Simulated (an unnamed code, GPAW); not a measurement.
# Screening of a field by 1T-FeCl2 under 1T-NiSe2, AC, part 2 of 3

Aim: the dipole that a field along the normal induces in 1T-FeCl2 under 1T-NiSe2, AC.

GPAW 26.7.0 and the unnamed code; unnamed-code plane waves; layer without images along its normal, relaxation of atoms and in-plane cell, with D3(BJ) dispersion; PAW set soft_1 (the session's first sound run).

So far. Step 2 (Relaxation): The relaxation lowered the energy of the cell by 1.18 eV.

### Step 3. The slab's potential

With the geometry fixed, the planar mean of the potential gives the vacuum level on each side.

This step: GPAW, PAW setups; slab in vacuum (GPAW 26.7.0).

The cell differs from the one that the last finished run ended in (c 38.826 → 24.857 Å).

File run.py:

```python
import json
import numpy as np
from ase import Atoms
from gpaw import GPAW, PW

slab = Atoms(
    ['Cl', 'Fe', 'Cl', 'Se', 'Ni', 'Se'],
    positions=[
        [1.74222, 1.00587, 8.00000],
        [0.00000, -0.00000, 9.40329],
        [-0.00000, 2.01174, 10.81463],
        [-0.00000, 2.01174, 14.33422],
        [1.74222, 1.00587, 15.59428],
        [-0.00000, -0.00000, 16.85690]],
    cell=[[3.48444, -0.0, -0.0], [-1.74222, 3.01762, 0.0], [-0.0, 0.0, 24.8569]],
    pbc=[True, True, False],
    magmoms=[0.0, 4.0, 0.0, 0.0, 0.0, 0.0])

slab.calc = GPAW(mode=PW(400), xc='PBE', kpts={'size': (9, 9, 1), 'gamma': True},
                 occupations={'name': 'fermi-dirac', 'width': 0.05}, nbands='160%',
                 convergence={'density': 1e-05}, maxiter=200,
                 poissonsolver={'dipolelayer': 'xy'},
                 symmetry={'tolerance': 1e-3}, txt='slab.txt')
result = {}
energy = slab.get_potential_energy()
fermi = slab.calc.get_fermi_level()
v = slab.calc.get_electrostatic_potential().mean((0, 1)) - fermi
n = slab.calc.get_pseudo_density().mean((0, 1))
L = slab.cell[2, 2]
z = np.arange(len(v)) * L / len(v)
low, high = slab.positions[:, 2].min(), slab.positions[:, 2].max()
below, above = np.interp([low - 5.8, high + 5.8], z, v)
slopes = [np.interp(x, z, np.gradient(v, z)) for x in (low - 5.8, high + 5.8)]
eps = np.array([[slab.calc.get_eigenvalues(k, s) for k in range(len(slab.calc.get_ibz_k_points()))]
                for s in range(slab.calc.get_number_of_spins())]) - fermi
top, bottom = eps[eps < 0].max(), eps[eps > 0].min()
dipole = slab.get_dipole_moment()[2]
print(f'energy {energy:.4f} eV, Fermi level {fermi:.4f} eV, dipole {dipole:.5f} e A')
print(f'potential 5.8 A off the faces, from the Fermi level: lower {below:.4f} eV, upper {above:.4f} eV')
print(f'slope of the potential there: lower {slopes[0]:.5f}, upper {slopes[1]:.5f} eV/A')
print(f'nearest levels on the mesh: {top:.4f} and {bottom:.4f} eV')
print('magnetic moment', round(slab.get_magnetic_moment(), 3))
result.update(energy=energy, fermi=fermi, dipole=dipole, below=below, above=above, slopes=slopes, edges=[top, bottom],
              z=z.tolist(), v=v.tolist(), n=n.tolist(), positions=slab.positions.tolist(),
              forces=slab.get_forces(apply_constraint=False).tolist(), moments=slab.get_magnetic_moments().tolist())
json.dump(result, open('result.json', 'w'))
```

Launch:

```
> OMP_NUM_THREADS=1 OPENBLAS_NUM_THREADS=1 python run.py
```

Log:

```text
energy -29.5133 eV, Fermi level -0.2128 eV, dipole 0.02452 e A
potential 5.8 A off the faces, from the Fermi level: lower 5.3512 eV, upper 4.9287 eV
slope of the potential there: lower 0.00004, upper 0.00007 eV/A
nearest levels on the mesh: -0.1141 and 0.0217 eV
magnetic moment 3.973
```

This step gave:

* dipole along the normal: 0.02452 e·Å
* levels nearest the Fermi level on the mesh: -0.1141, 0.02167 eV from the Fermi level
* upper work function: 4.929 eV
* lower work function: 5.351 eV
* site moments: 0.1004, 3.416, 0.09766, 2.78e-4, 0.001986, 0.001192 μB
* sum of the site moments: 3.617 μB

The electrostatic potential energy of an electron (without an applied field's), less the Fermi level, planar mean oscillates, so the rows of the table below give means over windows of 2 Å about each position, cut where the curve ends. Its maxima inside the range that stand out by 2 % of the span (Å: eV): 8.7: -4.05, 10.1: -4.06, 12.4: 4.68, 15.0: -6.68, 16.2: -6.59. Its minima: 8.0: -15.2, 9.4: -11.7, 10.8: -15.3, 14.4: -18.4, 15.6: -9.55, 16.9: -18.5.

Table of electrostatic potential energy of an electron (without an applied field's), less the Fermi level, planar mean by z; means over each step:

```
z (Å)  electrostatic potential energy of an electron (without an applied field's), less the Fermi level, planar mean (eV)
    0                                                                                                                5.31
    2                                                                                                                5.35
    4                                                                                                                5.35
    6                                                                                                                5.13
    8                                                                                                               -5.95
   10                                                                                                               -9.18
   12                                                                                                                1.84
   14                                                                                                               -7.05
   16                                                                                                               -10.2
   18                                                                                                               0.215
   20                                                                                                                4.91
   22                                                                                                                4.93
   24                                                                                                                4.94
```

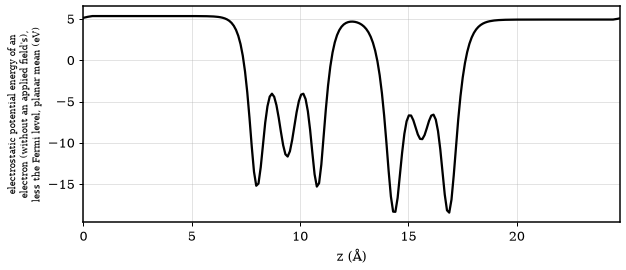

Electrostatic potential energy of an electron (without an applied field's), less the Fermi level, planar mean, plotted against z.

The pseudo valence density, planar mean oscillates, so the rows of the table below give means over windows of 1 Å about each position, cut where the curve ends. Its maxima inside the range that stand out by 2 % of the span (Å: e/Å³): 8.3: 0.497, 9.3: 0.772, 10.6: 0.492, 13.9: 0.341, 15.5: 2.02, 17.2: 0.345. Its minima: 8.9: 0.396, 9.9: 0.382, 12.4: 0.0198, 14.3: 0.206, 16.8: 0.237.

The pseudo valence density, planar mean by z; means over each step:

```
z (Å)  pseudo valence density, planar mean (e/Å³)
    5                                      1.8e-4
    6                                     0.00528
    7                                       0.132
    8                                       0.444
    9                                       0.537
   10                                       0.481
   11                                       0.411
   12                                      0.0839
   13                                      0.0661
   14                                       0.272
   15                                       0.815
   16                                        1.09
   17                                       0.302
   18                                       0.105
   19                                     0.00642
   20                                      3.7e-4
   21                                      2.5e-5
```

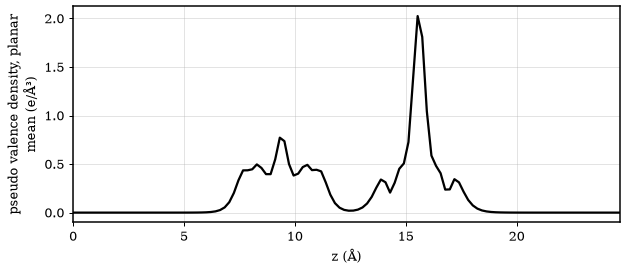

Pseudo valence density, planar mean against z.

Site moment by atom:

```
atom  site moment (μB)
 Cl1              0.10
 Fe2              3.42
 Cl3              0.10
 Se4              0.00
 Ni5              0.00
 Se6              0.00
```

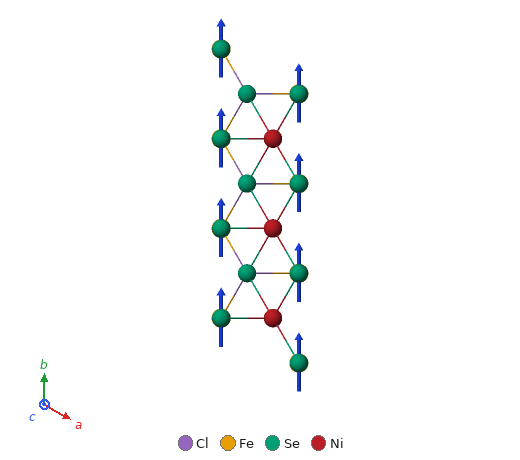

Site moment as arrows, the longest 3.42 μB. Up and down stand for the sign. Arrows give size and sign along the axis of quantisation, drawn up and down the page. Bonds to atoms that aren't drawn are left out. Cl lies hidden behind other atoms in this view. 1×3×1 cells are drawn. Some periodic images of atoms are drawn too.

Force by atom:

```
atom  x (eV/Å)  y (eV/Å)  z (eV/Å)   size
 Cl1     0.000     0.000    -0.103  0.103
 Fe2     0.000     0.000    -0.038  0.038
 Cl3     0.000     0.000     0.012  0.012
 Se4     0.000     0.000    -0.040  0.040
 Ni5     0.000     0.000     0.032  0.032
 Se6     0.000     0.000     0.138  0.138
```

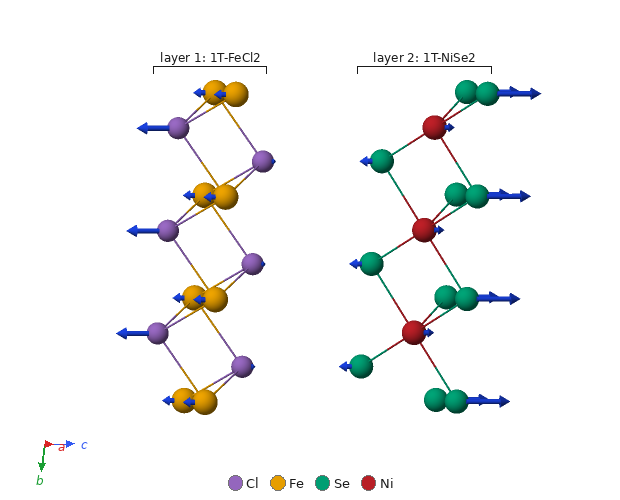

Force as arrows, the longest 0.138 eV/Å. Bonds to atoms that aren't drawn are left out. 1×3×1 cells are drawn. Some periodic images of atoms are drawn too.

The potential is flat to 6.5e-5 eV/Å where it is read, so the vacuum is wide enough. The geometry is the other program's minimum (found with a dispersion term); here the largest force on a free atom is 0.14 eV/Å.

### Step 4. Field on

A uniform field along the normal polarises the slab; the atoms stay fixed, so this is the electronic response alone.

Changes to run.py since step 3:

```diff
@@ -4,2 +4,3 @@
 from gpaw import GPAW, PW
+from gpaw.external import ConstantElectricField
 
@@ -22,2 +23,3 @@
                  poissonsolver={'dipolelayer': 'xy'},
+                 external=ConstantElectricField(-0.2, [0, 0, 1]),
                  symmetry={'tolerance': 1e-3}, txt='slab.txt')
```

Log:

```text
energy -29.5199 eV, Fermi level -0.2426 eV, dipole -0.09937 e A
potential 5.8 A off the faces, from the Fermi level: lower 4.3378 eV, upper 6.0487 eV
slope of the potential there: lower -0.00028, upper -0.00020 eV/A
nearest levels on the mesh: -0.1082 and 0.0118 eV
magnetic moment 3.983
```

This step gave:

```yaml
dipole_along_the_normal: -0.09937 e·Å
levels_nearest_the_fermi_level_on_the_mesh: -0.1082, 0.01178 eV from the Fermi level
site_moments: 0.1023, 3.422, 0.09791, 1.08e-4, 0.001436, 0.001060 μB
sum_of_the_site_moments: 3.625 μB
potential_below_the_slab_the_applied_field_s_own_ramp_left_out: 4.338 eV from the Fermi level
potential_above_the_slab_the_applied_field_s_own_ramp_left_out: 6.049 eV from the Fermi level
```

The electrostatic potential energy of an electron (without an applied field's), less the Fermi level, planar mean oscillates, so the rows of the table below give means over windows of 2.5 Å about each position, cut where the curve ends. Its maxima inside the range that stand out by 2 % of the span (Å: eV): 8.7: -4.77, 10.1: -4.51, 12.4: 4.68, 15.1: -6.17, 16.2: -5.85, 23.3: 6.05. Its minima: 8.0: -16.0, 9.4: -12.3, 10.8: -15.6, 14.4: -18.0, 15.6: -8.92, 16.9: -17.6.

The electrostatic potential energy of an electron (without an applied field's), less the Fermi level, planar mean by z; means over each step:

```
z (Å)  electrostatic potential energy of an electron (without an applied field's), less the Fermi level, planar mean (eV)
  0.0                                                                                                                4.47
  2.5                                                                                                                4.34
  5.0                                                                                                                4.33
  7.5                                                                                                               -3.68
 10.0                                                                                                               -9.15
 12.5                                                                                                                2.69
 15.0                                                                                                               -9.51
 17.5                                                                                                               -3.51
 20.0                                                                                                                6.01
 22.5                                                                                                                6.05
```

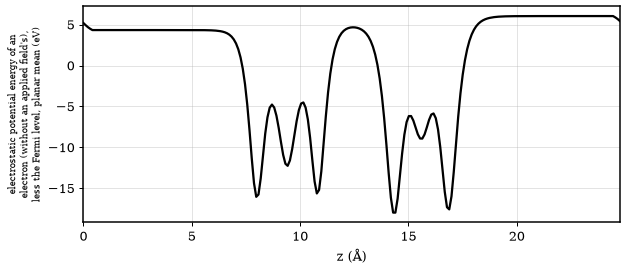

Electrostatic potential energy of an electron (without an applied field's), less the Fermi level, planar mean against z.

Force by atom:

```
atom  x (eV/Å)  y (eV/Å)  z (eV/Å)   size
 Cl1     0.000     0.000    -0.079  0.079
 Fe2     0.000     0.000    -0.074  0.074
 Cl3     0.000     0.000     0.027  0.027
 Se4     0.000     0.000    -0.039  0.039
 Ni5     0.000     0.000     0.035  0.035
 Se6     0.000     0.000     0.136  0.136
```

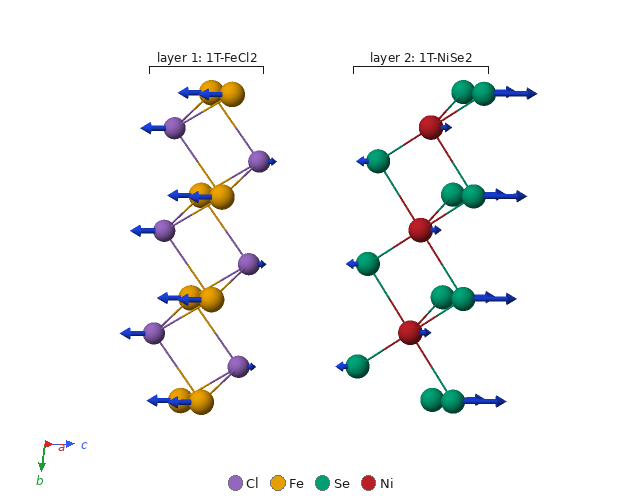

Force as arrows, the longest 0.136 eV/Å. Bonds to atoms that aren't drawn are left out. 1×3×1 cells are drawn. Some periodic images of atoms are drawn too.

The dipole is now -0.0994 e Å, against 0.025 in the run without a field.

### Step 5. In a field

Changes to run.py since step 4:

```diff
@@ -23,3 +23,3 @@
                  poissonsolver={'dipolelayer': 'xy'},
-                 external=ConstantElectricField(-0.2, [0, 0, 1]),
+                 external=ConstantElectricField(-0.1, [0, 0, 1]),
                  symmetry={'tolerance': 1e-3}, txt='slab.txt')
```

Log:

```text
energy -29.5132 eV, Fermi level -0.2268 eV, dipole -0.03732 e A
potential 5.8 A off the faces, from the Fermi level: lower 4.8440 eV, upper 5.4867 eV
slope of the potential there: lower -0.00013, upper -0.00006 eV/A
nearest levels on the mesh: -0.1096 and 0.0185 eV
magnetic moment 3.978
```

Numbers from this step:

```yaml
dipole_along_the_normal: -0.03732 e·Å
levels_nearest_the_fermi_level_on_the_mesh: -0.1096, 0.01848 eV from the Fermi level
site_moments: 0.1014, 3.419, 0.09776, 1.85e-4, 0.001778, 0.001121 μB
sum_of_the_site_moments: 3.621 μB
potential_below_the_slab_the_applied_field_s_own_ramp_left_out: 4.844 eV from the Fermi level
potential_above_the_slab_the_applied_field_s_own_ramp_left_out: 5.487 eV from the Fermi level
```

The electrostatic potential energy of an electron (without an applied field's), less the Fermi level, planar mean oscillates, so the rows of the table below give means over windows of 2.5 Å about each position, cut where the curve ends. Its maxima inside the range that stand out by 2 % of the span (Å: eV): 8.7: -4.41, 10.1: -4.28, 12.4: 4.68, 15.0: -6.43, 16.2: -6.22. Its minima: 8.0: -15.6, 9.4: -12.0, 10.8: -15.5, 14.4: -18.2, 15.6: -9.24, 16.9: -18.0.

Table of electrostatic potential energy of an electron (without an applied field's), less the Fermi level, planar mean by z; means over each step:

```
z (Å)  electrostatic potential energy of an electron (without an applied field's), less the Fermi level, planar mean (eV)
  0.0                                                                                                                4.89
  2.5                                                                                                                4.84
  5.0                                                                                                                4.83
  7.5                                                                                                               -3.24
 10.0                                                                                                               -8.91
 12.5                                                                                                                2.69
 15.0                                                                                                               -9.77
 17.5                                                                                                               -3.99
 20.0                                                                                                                5.46
 22.5                                                                                                                5.49
```

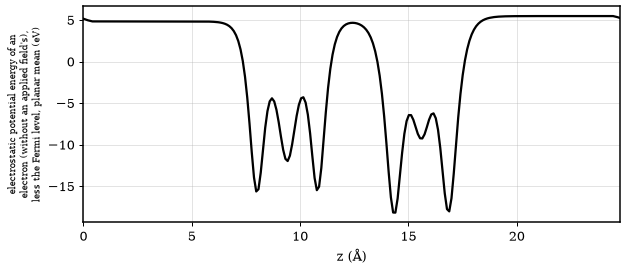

Electrostatic potential energy of an electron (without an applied field's), less the Fermi level, planar mean against z.

Force by atom:

```
atom  x (eV/Å)  y (eV/Å)  z (eV/Å)   size
 Cl1     0.000     0.000    -0.091  0.091
 Fe2     0.000     0.000    -0.056  0.056
 Cl3     0.000     0.000     0.018  0.018
 Se4     0.000     0.000    -0.041  0.041
 Ni5     0.000     0.000     0.033  0.033
 Se6     0.000     0.000     0.137  0.137
```

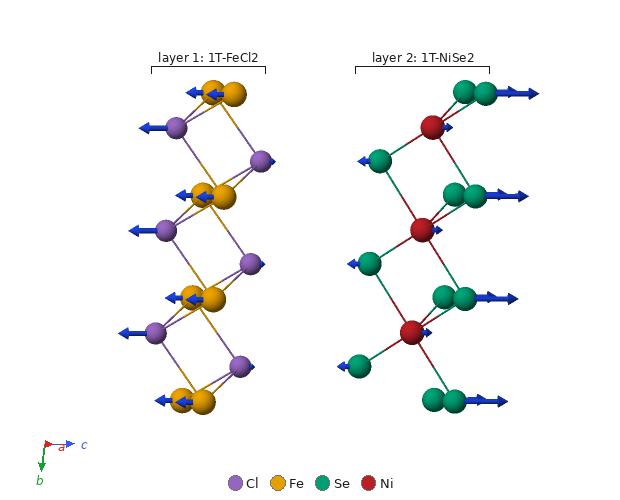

Force as arrows, the longest 0.137 eV/Å. Bonds to atoms that aren't drawn are left out. 1×3×1 cells are drawn. Some periodic images of atoms are drawn too.

The dipole is now -0.0373 e Å, against 0.025 in the run without a field.

### Step 6. Field on

Changes to run.py since step 5:

```diff
@@ -23,3 +23,3 @@
                  poissonsolver={'dipolelayer': 'xy'},
-                 external=ConstantElectricField(-0.1, [0, 0, 1]),
+                 external=ConstantElectricField(-0.05, [0, 0, 1]),
                  symmetry={'tolerance': 1e-3}, txt='slab.txt')
```

Log:

```text
energy -29.5122 eV, Fermi level -0.2196 eV, dipole -0.00639 e A
potential 5.8 A off the faces, from the Fermi level: lower 5.0973 eV, upper 5.2075 eV
slope of the potential there: lower -0.00005, upper 0.00001 eV/A
nearest levels on the mesh: -0.1105 and 0.0215 eV
magnetic moment 3.976
```

The electrostatic potential energy of an electron (without an applied field's), less the Fermi level, planar mean oscillates, so the rows of the table below give means over windows of 2 Å about each position, cut where the curve ends. Its maxima inside the range that stand out by 2 % of the span (Å: eV): 8.7: -4.23, 10.1: -4.17, 12.4: 4.68, 15.0: -6.55, 16.2: -6.40. Its minima: 8.0: -15.4, 9.4: -11.8, 10.8: -15.4, 14.4: -18.3, 15.6: -9.39, 16.9: -18.2.

Electrostatic potential energy of an electron (without an applied field's), less the Fermi level, planar mean against z; means over each step:

```
z (Å)  electrostatic potential energy of an electron (without an applied field's), less the Fermi level, planar mean (eV)
    0                                                                                                                5.11
    2                                                                                                                5.10
    4                                                                                                                5.10
    6                                                                                                                4.88
    8                                                                                                               -6.16
   10                                                                                                               -9.30
   12                                                                                                                1.82
   14                                                                                                               -6.98
   16                                                                                                               -9.98
   18                                                                                                               0.472
   20                                                                                                                5.19
   22                                                                                                                5.21
   24                                                                                                                5.20
```

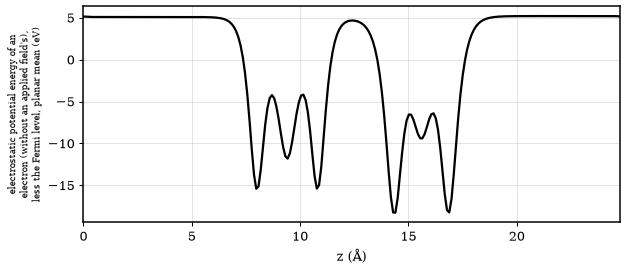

Electrostatic potential energy of an electron (without an applied field's), less the Fermi level, planar mean against z.

### Step 7. Field on

Changes to run.py since step 6:

```diff
@@ -23,3 +23,3 @@
                  poissonsolver={'dipolelayer': 'xy'},
-                 external=ConstantElectricField(-0.05, [0, 0, 1]),
+                 external=ConstantElectricField(0.05, [0, 0, 1]),
                  symmetry={'tolerance': 1e-3}, txt='slab.txt')
```

Log:

```text
energy -29.5147 eV, Fermi level -0.2060 eV, dipole 0.05541 e A
potential 5.8 A off the faces, from the Fermi level: lower 5.6048 eV, upper 4.6509 eV
slope of the potential there: lower 0.00010, upper 0.00015 eV/A
nearest levels on the mesh: -0.1124 and 0.0188 eV
magnetic moment 3.971
```

### Step 8. In a field

Changes to run.py since step 7:

```diff
@@ -23,3 +23,3 @@
                  poissonsolver={'dipolelayer': 'xy'},
-                 external=ConstantElectricField(0.05, [0, 0, 1]),
+                 external=ConstantElectricField(0.1, [0, 0, 1]),
                  symmetry={'tolerance': 1e-3}, txt='slab.txt')
```

Log:

```text
energy -29.5183 eV, Fermi level -0.1998 eV, dipole 0.08624 e A
potential 5.8 A off the faces, from the Fermi level: lower 5.8586 eV, upper 4.3740 eV
slope of the potential there: lower 0.00017, upper 0.00023 eV/A
nearest levels on the mesh: -0.1134 and 0.0175 eV
magnetic moment 3.969
```

The dipole is now 0.0862 e Å, against 0.025 in the run without a field.

(Part 2 of 3 ends here.)

[Logs are printed without paths, hosts, clocks, repeated set-up lines and the standing remarks that a program may print on its own settings, such as how far it seeks lower states.]

[Hosts, paths, dates, database ids (printed as entryN), source tags and the programs' standing remarks are cut or masked in the printed files.]
